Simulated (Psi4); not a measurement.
# Excited-state calculation, with input and output: AlNH2ClF

System: AlNH2ClF, SMILES [NH2][Al]([F])[Cl].
Method: TDA (B3LYP)/6-311+G**, RKS (Psi4 1.11).

The geometry comes from this level: PBE0-D4/def2-TZVP.

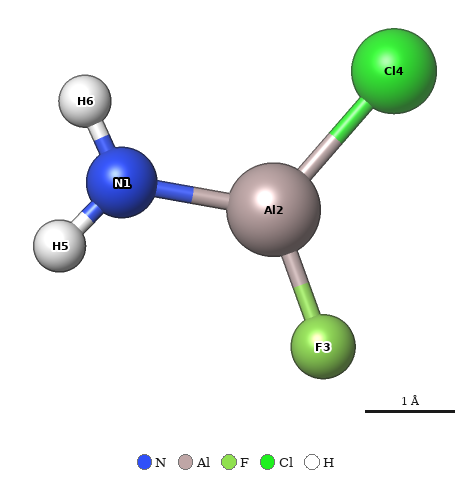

Fig. 1: The structure as given in the input (ball-and-stick view, seen on its broad side; atoms are numbered from 1 in the order of the input). Sticks mark near contacts.

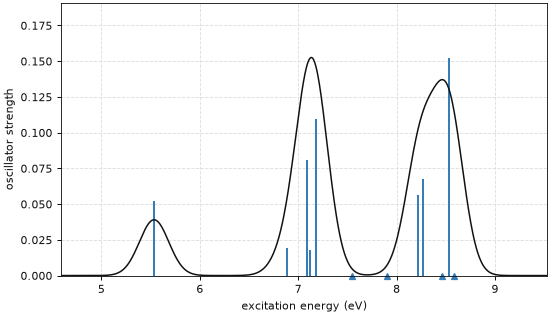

Fig. 2: Computed excitations as sticks (degenerate states added up, dark ones marked on the axis), with a Gaussian envelope of 0.35 eV full width at half maximum, scaled to the tallest. Of the 12 states the lowest lies at 5.54 eV (f = 0.052); the strongest line is at 8.53 eV, or 145 nm (f = 0.153).

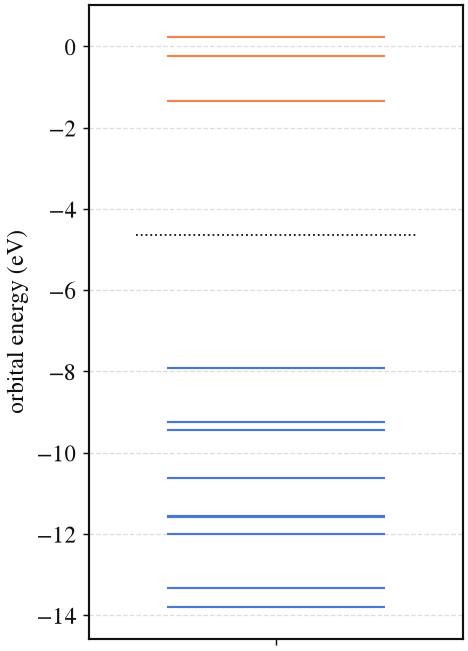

Fig. 3: Orbital energies near the frontier; the dotted line parts filled from empty levels, and levels within 0.02 eV of each other stand side by side. Highest filled −7.91 eV, lowest empty −1.36 eV, 6.55 eV apart.

The input and output of the run follow.

### Input file (input.in)
```python
memory 1.6 GB

molecule m {
  0 1
  N     -0.112300     0.982600    -0.025800
  Al     0.152500    -0.739100     0.092300
  F      1.041800    -1.345500     1.331100
  Cl    -0.641100    -2.049400    -1.313600
  H      0.246300     1.661500     0.624800
  H     -0.645100     1.426000    -0.754900
  symmetry c1
}

set basis 6-311+G**
set puream true
set scf_type pk
set dft_radial_points 99
set dft_spherical_points 590
set save_jk true

from psi4.driver.procrouting.response.scf_response import tdscf_excitations
result, w = energy('b3lyp', return_wfn=True)
states = tdscf_excitations(w, states=12, tda=True)
```

Run as:
```bash
psi4 input.in input.out -n 1
```

### Log
```
Psi4 1.11 release

   => Loading Basis Set <=

    Name: 6-311+G**
    Role: ORBITAL
    Keyword: BASIS

         ---------------------------------------------------------
                                   SCF
                              RKS Reference
                        1 Threads,   1525 MiB Core
         ---------------------------------------------------------

  ==> Geometry <==

    Molecular point group: c1
    Full point group: C1

    Geometry (in Angstrom), charge = 0, multiplicity = 1:

       Center              X                  Y                   Z               Mass
    ------------   -----------------  -----------------  -----------------  -----------------
         N           -0.107290319903     2.016951446500     0.166515035717    14.003074004430
         AL           0.157509680097     0.295251446500     0.284615035717    26.981538530000
         F            1.046809680097    -0.311148553500     1.523415035717    18.998403162730
         CL          -0.636090319903    -1.015048553500    -1.121284964283    34.968852682000
         H            0.251309680097     2.695851446500     0.817115035717     1.007825032230
         H           -0.640090319903     2.460351446500    -0.562584964283     1.007825032230

  Running in c1 symmetry.

  Rotational constants: A =      0.21441  B =      0.10544  C =      0.07068 [cm^-1]
  Rotational constants: A =   6427.80865  B =   3160.88765  C =   2118.90965 [MHz]
  Nuclear repulsion =  197.663466503535602

  Charge       = 0
  Multiplicity = 1
  Electrons    = 48
  Nalpha       = 24
  Nbeta        = 24

  ==> Algorithm <==

  SCF Algorithm Type is PK.
  DIIS enabled.
  MOM disabled.
  Fractional occupation disabled.
  Guess Type is SAD.
  Energy threshold   = 1.00e-06
  Density threshold  = 1.00e-06
  Integral threshold = 1.00e-12

  ==> Primary Basis <==

  Basis Set: 6-311+G**
    Blend: 6-311+G**
    Number of shells: 56
    Number of basis functions: 116
    Number of Cartesian functions: 120
    Spherical Harmonics?: true
    Max angular momentum: 2

  ==> DFT Potential <==

   => LibXC <=

    Version 7.1.2

   => Composite Functional: B3LYP <=

    B3LYP Hyb-GGA Exchange-Correlation Functional

    Deriv               =              1
    GGA                 =           TRUE
    Meta                =          FALSE

    Exchange Hybrid     =           TRUE
    MP2 Hybrid          =          FALSE

   => Exchange Functionals <=

    0.0800   Slater exchange
    0.7200         Becke 88

   => Exact (HF) Exchange <=

    0.2000               HF

   => Correlation Functionals <=

    0.1900   Vosko, Wilk & Nusair (VWN5_RPA)
    0.8100   Lee, Yang & Parr

   => LibXC Density Thresholds  <==

    XC_HYB_GGA_XC_B3LYP:  1.00E-15

   => Molecular Quadrature <=

    Radial Scheme          =       TREUTLER
    Pruning Scheme         =           NONE
    Nuclear Scheme         =       TREUTLER

    Blocking Scheme        =         OCTREE
    BS radius alpha        =              1
    Pruning alpha          =              1
    Radial Points          =             99
    Spherical Points       =            590
    Total Points           =         337314
    Total Blocks           =           2473
    Max Points             =            256
    Max Functions          =            106
    Weights Tolerance      =       1.00E-15

  ==> Integral Setup <==

  Using in-core PK algorithm.
   Calculation information:
      Number of atoms:                   6
      Number of AO shells:              56
      Number of primitives:            101
      Number of atomic orbitals:       120
      Number of basis functions:       116

      Integral cutoff                 1.00e-12
      Number of threads:                 1

  Performing in-core PK
  Using 46056582 doubles for integral storage.
  We computed 1005468 shell quartets total.
  Whereas there are 1274406 unique shell quartets.

  ==> DiskJK: Disk-Based J/K Matrices <==

    J tasked:                  Yes
    K tasked:                  Yes
    wK tasked:                  No
    Memory [MiB]:             1029
    Schwarz Cutoff:          1E-12

  Cached 14.3% of DFT collocation blocks in 0.114 [GiB].

  Minimum eigenvalue in the overlap matrix is 6.3463019771E-04.
  Reciprocal condition number of the overlap matrix is 8.4889163165E-05.
    Using symmetric orthogonalization.

  ==> Pre-Iterations <==

  SCF Guess: Superposition of Atomic Densities via on-the-fly atomic UHF (no occupation information).

   -------------------------
    Irrep   Nso     Nmo
   -------------------------
     A        116     116
   -------------------------
    Total     116     116
   -------------------------

  ==> Iterations <==

                        Total Energy        Delta E     RMS |[F,P]|

   @RKS iter SAD:  -858.00341573026003   -8.58003e+02   0.00000e+00
   @RKS iter   1:  -858.25645542803966   -2.53040e-01   9.60927e-03 DIIS/ADIIS
   @RKS iter   2:  -857.28827373870729    9.68182e-01   1.45358e-02 DIIS/ADIIS
   @RKS iter   3:  -858.70828497296134   -1.42001e+00   1.48509e-03 DIIS/ADIIS
   @RKS iter   4:  -858.71994602011864   -1.16610e-02   7.66990e-04 DIIS/ADIIS
   @RKS iter   5:  -858.72285843508382   -2.91241e-03   2.24133e-04 DIIS/ADIIS
   @RKS iter   6:  -858.72305626722471   -1.97832e-04   7.43067e-05 DIIS
   @RKS iter   7:  -858.72308027080169   -2.40036e-05   1.84959e-05 DIIS
   @RKS iter   8:  -858.72308209266384   -1.82186e-06   2.41023e-06 DIIS
   @RKS iter   9:  -858.72308213604799   -4.33841e-08   4.88445e-07 DIIS
  Energy and wave function converged.

  ==> Post-Iterations <==

   Electrons on quadrature grid:
      Ntotal   =   48.0000006041 ; deviation = 6.041e-07

    Orbital Energies [Eh]
    ---------------------

    Doubly Occupied:

       1A   -101.546933     2A    -56.062900     3A    -24.653910
       4A    -14.308359     5A     -9.462598     6A     -7.223451
       7A     -7.219378     8A     -7.218858     9A     -4.174091
      10A     -2.730066    11A     -2.727155    12A     -2.724481
      13A     -1.162628    14A     -0.855224    15A     -0.824125
      16A     -0.507017    17A     -0.489768    18A     -0.441190
      19A     -0.425903    20A     -0.425068    21A     -0.390811
      22A     -0.346670    23A     -0.339734    24A     -0.290824

    Virtual:

      25A     -0.049798    26A     -0.008495    27A      0.008107
      28A      0.019621    29A      0.040256    30A      0.054599
      31A      0.068186    32A      0.079388    33A      0.086957
      34A      0.093357    35A      0.101799    36A      0.112217
      37A      0.123162    38A      0.135435    39A      0.139137
      40A      0.182191    41A      0.197648    42A      0.199023
      43A      0.215677    44A      0.246024    45A      0.269339
      46A      0.279201    47A      0.307139    48A      0.329431
      49A      0.373620    50A      0.409624    51A      0.437391
      52A      0.441843    53A      0.487120    54A      0.487804
      55A      0.527547    56A      0.561232    57A      0.568650
      58A      0.643334    59A      0.666846    60A      0.743711
      61A      0.756633    62A      0.765232    63A      0.788782
      64A      0.799445    65A      0.817957    66A      0.867850
      67A      0.869549    68A      0.884779    69A      0.956308
      70A      0.974185    71A      1.067647    72A      1.130307
      73A      1.183559    74A      1.292640    75A      1.334269
      76A      1.415822    77A      1.447947    78A      1.530471
      79A      1.632115    80A      1.756797    81A      1.946106
      82A      1.992165    83A      2.086889    84A      2.252817
      85A      2.273481    86A      2.292169    87A      2.372499
      88A      2.397859    89A      2.448082    90A      2.684844
      91A      2.750014    92A      2.930538    93A      3.058915
      94A      3.793516    95A      3.797578    96A      3.812284
      97A      3.841554    98A      3.869995    99A      4.049454
     100A      4.286355   101A      4.464868   102A      4.717007
     103A      6.307815   104A      6.360020   105A      6.379673
     106A      7.928143   107A      8.168392   108A      8.327639
     109A      9.683507   110A     25.825124   111A     25.880241
     112A     26.192857   113A     35.557920   114A     66.807142
     115A    120.365848   116A    215.667744

    Final Occupation by Irrep:
              A
    DOCC [    24 ]
    NA   [    24 ]
    NB   [    24 ]

  @RKS Final Energy:  -858.72308213604799

   => Energetics <=

    Nuclear Repulsion Energy =            197.6634665035356022
    One-Electron Energy =               -1582.1532307504696746
    Two-Electron Energy =                 578.3643427148398359
    DFT Exchange-Correlation Energy =     -52.5976606039537131
    Empirical Dispersion Energy =           0.0000000000000000
    VV10 Nonlocal Energy =                  0.0000000000000000
    Total Energy =                       -858.7230821360479922

Computation Completed

Properties will be evaluated at   0.000000,   0.000000,   0.000000 [a0]

Properties computed using the SCF density matrix

 Multipole Moments:

 ------------------------------------------------------------------------------------
     Multipole            Electronic (a.u.)      Nuclear  (a.u.)        Total (a.u.)
 ------------------------------------------------------------------------------------

 L = 1.  Multiply by 2.5417464519 to convert [e a0] to [Debye]
 Dipole X            :          0.7294372           -0.9154501           -0.1860129
 Dipole Y            :         -4.7786726            5.7768350            0.9981624
 Dipole Z            :          0.3190409           -0.4364857           -0.1174448
 Magnitude           :                                                    1.0221166

 ------------------------------------------------------------------------------------

	total time  =          9 seconds =       0.15 minutes

******************************************************************************************
**********                               WARNING                                **********
**********       The names of excited state variables changed between 1.5       **********
**********     and 1.6. For a quick solution, remove the symmetry specifier     **********
**********   from the variable name. For full details, see 'Notes on Psivars'   **********
**********                        in the documentation.                         **********
******************************************************************************************

         ---------------------------------------------------------
                         TDSCF excitation energies
         ---------------------------------------------------------

  ==> Options <==

     Residual threshold  : 1.0000e-04
     Initial guess       : denominators
     Reference           : RHF
     Solver type         : TDA (Davidson)

  ==> Requested Excitations <==

      12 singlet states with A symmetry

  ==> Seeking the lowest 12 singlet states with A symmetry

                         Generalized Davidson Solver

  ==> Options <==

    Max number of iterations        = 60
    Eigenvector tolerance           = 1.0000e-04
    Max number of expansion vectors = 2400

  => Iterations <=
                           Max[D[value]]     Max[|R|]   # vectors
  DavidsonSolver iter   1:   3.16740e-01  9.46913e-02     48
  DavidsonSolver iter   2:   1.05042e-02  1.51262e-02     60
  DavidsonSolver iter   3:   1.69236e-04  2.36191e-03     72
  DavidsonSolver iter   4:   3.69320e-06  3.95447e-04     84
  DavidsonSolver iter   5:   8.80976e-08  9.15781e-05     89      Converged

******************************************************************************************
**********                               WARNING                                **********
**********  Length-gauge rotatory strengths are **NOT** gauge-origin invariant  **********
******************************************************************************************

                                    Excitation Energy         Total Energy        Oscillator Strength             Rotatory Strength
     #   Sym: GS->ES (Trans)        au              eV              au          au (length)    au (velocity)    au (length)    au (velocity)
    ---- -------------------- --------------- --------------- --------------- --------------- --------------- --------------- ---------------
     1        A->A (1 A)       0.20343         5.53550        -858.51966       0.0521          0.0303          0.0000         -0.0000
     2        A->A (1 A)       0.25317         6.88913        -858.46991       0.0194          0.0228         -0.0001         -0.0001
     3        A->A (1 A)       0.26043         7.08665        -858.46265       0.0807          0.0661         -0.0002         -0.0001
     4        A->A (1 A)       0.26176         7.12284        -858.46132       0.0181          0.0044          0.0005          0.0003
     5        A->A (1 A)       0.26392         7.18159        -858.45916       0.1095          0.0377         -0.0003         -0.0002
     6        A->A (1 A)       0.27731         7.54611        -858.44577       0.0000          0.0000          0.0001          0.0000
     7        A->A (1 A)       0.29039         7.90186        -858.43269       0.0005          0.0002          0.0000          0.0000
     8        A->A (1 A)       0.30195         8.21644        -858.42113       0.0561          0.0330         -0.0001         -0.0001
     9        A->A (1 A)       0.30393         8.27047        -858.41915       0.0672          0.0722         -0.0002         -0.0001
     10       A->A (1 A)       0.31094         8.46110        -858.41214       0.0009          0.0006          0.0002          0.0001
     11       A->A (1 A)       0.31342         8.52867        -858.40966       0.1526          0.1033          0.0001          0.0001
     12       A->A (1 A)       0.31548         8.58476        -858.40760       0.0007          0.0001          0.0000          0.0000

Contributing excitations
Only contributions with abs(coeff) > 1.00e-01 will be printed:

Excited State    1 (1 A):   0.20343 au   223.98 nm f = 0.0521
  Sums of squares: Xssq =  1.000000e+00
     24a  ->  25a    -0.996066 (99.215%)

Excited State    2 (1 A):   0.25317 au   179.97 nm f = 0.0194
  Sums of squares: Xssq =  1.000000e+00
     23a  ->  25a    -0.965234 (93.168%)
     24a  ->  26a     0.231147 ( 5.343%)

Excited State    3 (1 A):   0.26043 au   174.95 nm f = 0.0807
  Sums of squares: Xssq =  1.000000e+00
     22a  ->  25a    -0.567324 (32.186%)
     24a  ->  27a    -0.803224 (64.517%)
     24a  ->  30a     0.130563 ( 1.705%)

Excited State    4 (1 A):   0.26176 au   174.07 nm f = 0.0181
  Sums of squares: Xssq =  1.000000e+00
     22a  ->  25a     0.810874 (65.752%)
     24a  ->  27a    -0.557103 (31.036%)

Excited State    5 (1 A):   0.26392 au   172.64 nm f = 0.1095
  Sums of squares: Xssq =  1.000000e+00
     21a  ->  25a    -0.166224 ( 2.763%)
     23a  ->  25a     0.230644 ( 5.320%)
     24a  ->  26a     0.934432 (87.316%)

Excited State    6 (1 A):   0.27731 au   164.30 nm f = 0.0000
  Sums of squares: Xssq =  1.000000e+00
     24a  ->  28a    -0.982748 (96.579%)

Excited State    7 (1 A):   0.29039 au   156.91 nm f = 0.0005
  Sums of squares: Xssq =  1.000000e+00
     23a  ->  26a     0.991568 (98.321%)
     23a  ->  29a     0.117539 ( 1.382%)

Excited State    8 (1 A):   0.30195 au   150.90 nm f = 0.0561
  Sums of squares: Xssq =  1.000000e+00
     22a  ->  26a     0.144192 ( 2.079%)
     24a  ->  29a    -0.978066 (95.661%)

Excited State    9 (1 A):   0.30393 au   149.91 nm f = 0.0672
  Sums of squares: Xssq =  1.000000e+00
     21a  ->  25a    -0.609447 (37.143%)
     22a  ->  26a    -0.744706 (55.459%)
     24a  ->  26a    -0.103512 ( 1.071%)
     24a  ->  29a    -0.154080 ( 2.374%)

Excited State   10 (1 A):   0.31094 au   146.53 nm f = 0.0009
  Sums of squares: Xssq =  1.000000e+00
     24a  ->  30a    -0.629613 (39.641%)
     24a  ->  31a     0.680449 (46.301%)
     24a  ->  33a    -0.299297 ( 8.958%)
     24a  ->  36a     0.101570 ( 1.032%)

Excited State   11 (1 A):   0.31342 au   145.37 nm f = 0.1526
  Sums of squares: Xssq =  1.000000e+00
     20a  ->  25a     0.147867 ( 2.186%)
     21a  ->  25a     0.669178 (44.780%)
     22a  ->  26a    -0.473363 (22.407%)
     23a  ->  27a    -0.459586 (21.122%)
     23a  ->  28a    -0.218718 ( 4.784%)
     23a  ->  33a     0.100330 ( 1.007%)

Excited State   12 (1 A):   0.31548 au   144.42 nm f = 0.0007
  Sums of squares: Xssq =  1.000000e+00
     24a  ->  27a     0.121413 ( 1.474%)
     24a  ->  30a     0.735579 (54.108%)
     24a  ->  31a     0.635968 (40.445%)

******************************************************************************************
**********                               WARNING                                **********
**********       The names of excited state variables changed between 1.5       **********
**********     and 1.6. For a quick solution, remove the symmetry specifier     **********
**********   from the variable name. For full details, see 'Notes on Psivars'   **********
**********                        in the documentation.                         **********
******************************************************************************************

    Psi4 run time: 0:00:56.79
```

### Summary

- outcome: converged
- total energy: −858.723082 hartree
- basis functions: 116
- HOMO: −7.91 eV
- LUMO: −1.36 eV
- dipole moment: 2.60 D
- lowest excitation: 5.54 eV
- hardware: 1 thread of Intel Xeon (Granite Rapids), 12 GiB of memory available, shared host
- wall time: 59 s
- peak memory: 0.76 GiB
